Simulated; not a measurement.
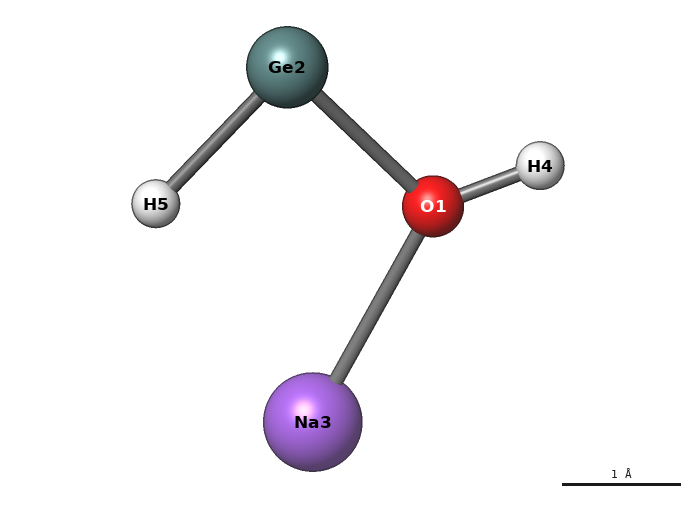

Numbered structure. Charge +1, singlet. The computed structure is the end point of a PBE-D4/def2-SVP optimisation. No frequency run is at hand to confirm it as a minimum.

List the bonds and their lengths.

| bond | length (Å) |
| --- | --- |
| O1–Ge2 | 1.873 |
| O1–Na3 | 2.205 |
| O1–H4 | 0.979 |
| Ge2–H5 | 1.651 |

The run behind this (5 atoms in its input) took 24 s of wall time on 2 threads of Arm Neoverse V1. The host was shared with other jobs. The program was a development build.
